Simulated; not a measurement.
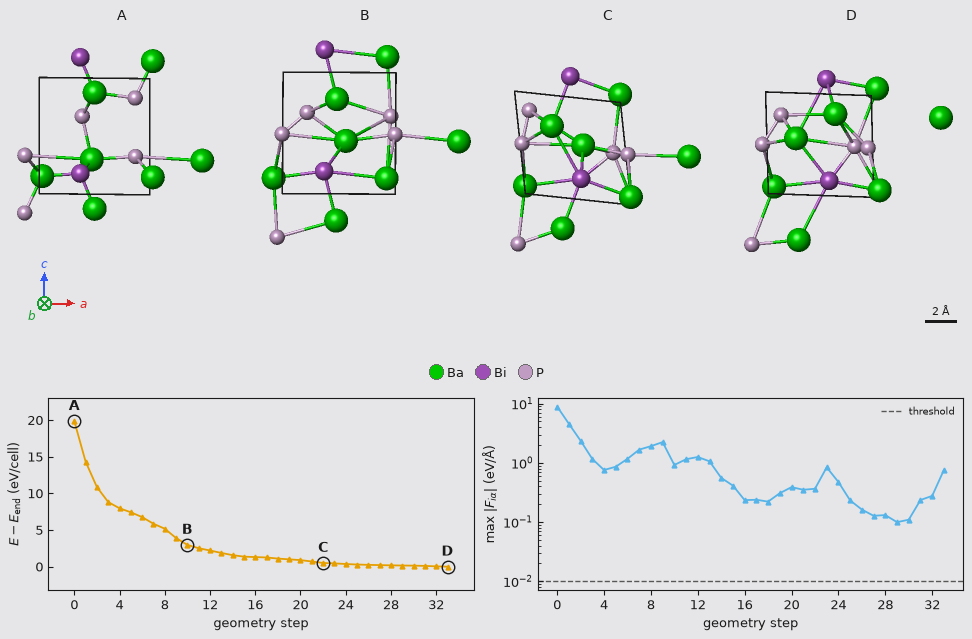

Frames of a relaxation of a crystal of Ba3BiP3 (built on the Zn3PBr3-6 type type), marked on the history of the run. A ball-and-stick model of the cell of the calculation, seen along the b axis.

The calculation used DFT, PBEsol, plane waves, PAW. Set-up: plane-wave cutoff 420 eV; k-point mesh 4 × 6 × 4; occupations fermi dirac; smearing width 0.03 eV; no spin polarisation; cell and atoms relaxed; force threshold 0.01 eV/Å; at most 120 steps.

Q: What happens along the run?

A: The run was cut off at its time limit before the relaxation converged, so the last structure is only a point on the way. Over 33 geometry steps the energy falls by 19.869 eV per cell of the calculation. Largest force component: 8.9 eV/Å at the start, 0.76 eV/Å at the end. The pressure goes from 24.93 to 0.79 GPa. A Ba atom moves most relative to the cell: 3.49 Å along [1 0 3]. Largest moves by element: Ba 3.49 Å, P 2.24 Å, Bi 1.46 Å. The volume changes by −6.4 %, with a 7.171 → 6.858 Å (−4.4 %), b 4.355 → 4.877 Å (+12.0 %), c 7.536 → 6.599 Å (−12.4 %), β 90.6° → 93.6°. Near-neighbour distances that change, for instance: Ba–P 7.094 → 3.353 Å, Ba–Bi 7.013 → 3.379 Å, Bi–P 6.053 → 2.773 Å, Ba–P 6.462 → 3.292 Å. New bonds form, among them: Ba–Bi (4.71 → 3.34 Å), Ba–Bi (5.33 → 3.50 Å), Ba–Bi (7.01 → 3.38 Å), Ba–P (4.55 → 3.06 Å). Bonds break, among them: Ba–Bi (2.47 → 4.99 Å). Among the angles between lasting bonds that change: Ba–Bi–Ba 108.1° → 56.8°, Bi–Ba–P 119.6° → 70.8°, Ba–P–Ba 118.4° → 72.0°. The space group stays Pm (No. 6). From step 0 to 10: a P atom moves most (1.64 Å), volume +11.5 %, energy −16.897 eV per cell of the calculation. From step 10 to 22: a P atom moves most (1.35 Å), volume −13.5 %, energy −2.468 eV per cell of the calculation. From step 22 to 33: a Ba atom moves most (1.78 Å), volume −3.0 %, energy −0.504 eV per cell of the calculation.

```json
{"step": "0", "E − E(0), meV/atom": "0.00", "largest force component, eV/Å": "8.9340", "pressure, GPa": "24.93", "volume, Å³/atom": "33.619"}
{"step": "1", "E − E(0), meV/atom": "-789.40", "largest force component, eV/Å": "4.5836", "pressure, GPa": "15.64", "volume, Å³/atom": "35.641"}
{"step": "2", "E − E(0), meV/atom": "-1286.32", "largest force component, eV/Å": "2.3685", "pressure, GPa": "8.53", "volume, Å³/atom": "38.498"}
{"step": "3", "E − E(0), meV/atom": "-1578.00", "largest force component, eV/Å": "1.1654", "pressure, GPa": "3.56", "volume, Å³/atom": "40.984"}
{"step": "4", "E − E(0), meV/atom": "-1699.75", "largest force component, eV/Å": "0.7574", "pressure, GPa": "0.92", "volume, Å³/atom": "42.059"}
{"step": "5", "E − E(0), meV/atom": "-1777.26", "largest force component, eV/Å": "0.8597", "pressure, GPa": "-0.66", "volume, Å³/atom": "41.723"}
{"step": "6", "E − E(0), meV/atom": "-1871.78", "largest force component, eV/Å": "1.1691", "pressure, GPa": "-1.66", "volume, Å³/atom": "40.725"}
{"step": "7", "E − E(0), meV/atom": "-2001.27", "largest force component, eV/Å": "1.6727", "pressure, GPa": "-2.34", "volume, Å³/atom": "39.679"}
{"step": "8", "E − E(0), meV/atom": "-2098.09", "largest force component, eV/Å": "1.9148", "pressure, GPa": "-3.05", "volume, Å³/atom": "39.412"}
{"step": "9", "E − E(0), meV/atom": "-2279.82", "largest force component, eV/Å": "2.2421", "pressure, GPa": "-3.10", "volume, Å³/atom": "38.359"}
{"step": "10", "E − E(0), meV/atom": "-2413.79", "largest force component, eV/Å": "0.9213", "pressure, GPa": "-1.89", "volume, Å³/atom": "37.474"}
{"step": "11", "E − E(0), meV/atom": "-2478.57", "largest force component, eV/Å": "1.1513", "pressure, GPa": "-0.03", "volume, Å³/atom": "36.860"}
{"step": "12", "E − E(0), meV/atom": "-2522.61", "largest force component, eV/Å": "1.2568", "pressure, GPa": "-0.18", "volume, Å³/atom": "36.786"}
{"step": "14", "E − E(0), meV/atom": "-2613.46", "largest force component, eV/Å": "0.5577", "pressure, GPa": "-0.34", "volume, Å³/atom": "36.401"}
{"step": "15", "E − E(0), meV/atom": "-2642.60", "largest force component, eV/Å": "0.4122", "pressure, GPa": "-0.67", "volume, Å³/atom": "35.695"}
{"step": "16", "E − E(0), meV/atom": "-2651.16", "largest force component, eV/Å": "0.2348", "pressure, GPa": "0.03", "volume, Å³/atom": "34.626"}
{"step": "17", "E − E(0), meV/atom": "-2658.61", "largest force component, eV/Å": "0.2380", "pressure, GPa": "-0.05", "volume, Å³/atom": "34.396"}
{"step": "18", "E − E(0), meV/atom": "-2680.35", "largest force component, eV/Å": "0.2214", "pressure, GPa": "-0.08", "volume, Å³/atom": "33.604"}
{"step": "20", "E − E(0), meV/atom": "-2710.27", "largest force component, eV/Å": "0.3891", "pressure, GPa": "0.67", "volume, Å³/atom": "32.554"}
{"step": "21", "E − E(0), meV/atom": "-2737.10", "largest force component, eV/Å": "0.3512", "pressure, GPa": "0.18", "volume, Å³/atom": "32.609"}
{"step": "22", "E − E(0), meV/atom": "-2766.31", "largest force component, eV/Å": "0.3652", "pressure, GPa": "0.46", "volume, Å³/atom": "32.429"}
{"step": "23", "E − E(0), meV/atom": "-2773.90", "largest force component, eV/Å": "0.8406", "pressure, GPa": "0.76", "volume, Å³/atom": "32.351"}
{"step": "25", "E − E(0), meV/atom": "-2796.23", "largest force component, eV/Å": "0.2320", "pressure, GPa": "0.33", "volume, Å³/atom": "32.028"}
{"step": "26", "E − E(0), meV/atom": "-2802.73", "largest force component, eV/Å": "0.1626", "pressure, GPa": "0.22", "volume, Å³/atom": "32.124"}
{"step": "27", "E − E(0), meV/atom": "-2807.72", "largest force component, eV/Å": "0.1276", "pressure, GPa": "0.02", "volume, Å³/atom": "32.136"}
{"step": "28", "E − E(0), meV/atom": "-2812.16", "largest force component, eV/Å": "0.1311", "pressure, GPa": "-0.05", "volume, Å³/atom": "32.034"}
{"step": "29", "E − E(0), meV/atom": "-2815.73", "largest force component, eV/Å": "0.0996", "pressure, GPa": "-0.10", "volume, Å³/atom": "32.003"}
{"step": "31", "E − E(0), meV/atom": "-2823.14", "largest force component, eV/Å": "0.2357", "pressure, GPa": "0.13", "volume, Å³/atom": "31.361"}
{"step": "32", "E − E(0), meV/atom": "-2831.94", "largest force component, eV/Å": "0.2769", "pressure, GPa": "0.18", "volume, Å³/atom": "31.249"}
{"step": "33", "E − E(0), meV/atom": "-2838.38", "largest force component, eV/Å": "0.7594", "pressure, GPa": "0.79", "volume, Å³/atom": "31.469"}
```

Time and hardware: the PBEsol relaxation behind this (7 atoms in its input) was stopped at its time limit after 5.7 min of wall time on 4 threads of Arm Neoverse V1, with a peak memory of 0.69 GiB. The command was `dft run input.yaml --threads 4 --pin off --max-ram 4608MiB --backend cpu --events-out ev --progress --plain --runs-dir out`. The host was shared, and the program was a development build.
